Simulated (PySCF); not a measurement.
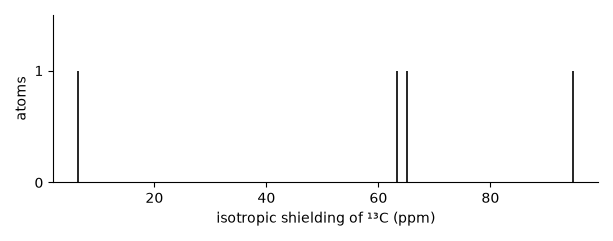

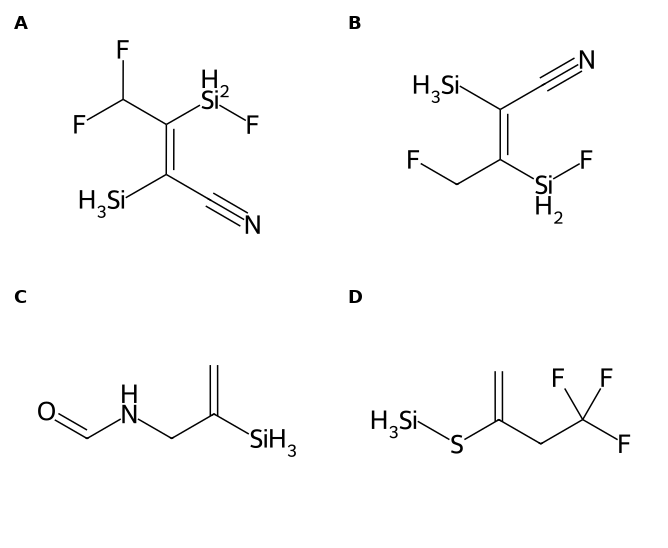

The sticks are computed shieldings of one of the molecules, for one fixed geometry (GFN2-xTB) with near-equal lines merged to their mean. Low shielding means a high chemical shift. Method: GIAO PBE0/pcSseg-1 NMR shielding, non-relativistic, gas phase (PySCF 2.14.0).

Question: Which molecule gives this pattern?

Answer: B, `N#C/C([SiH3])=C(/CF)[SiH2]F`. Its 4 C atoms give lines at 6.4, 63.4, 65.0, 94.8 ppm.

The geometry is semi-empirical. Around Si such bond lengths and angles can be off by a tenth of an ångström or more and by several degrees, and values that hang on the shape move with them.

Timing: 4 timed runs behind this (PBE0/pcSseg-1 NMR shielding; inputs of 16 atoms) took 47 to 87 s of wall time each, on one thread of Arm Neoverse N1. The hosts were shared, so the times are rough.
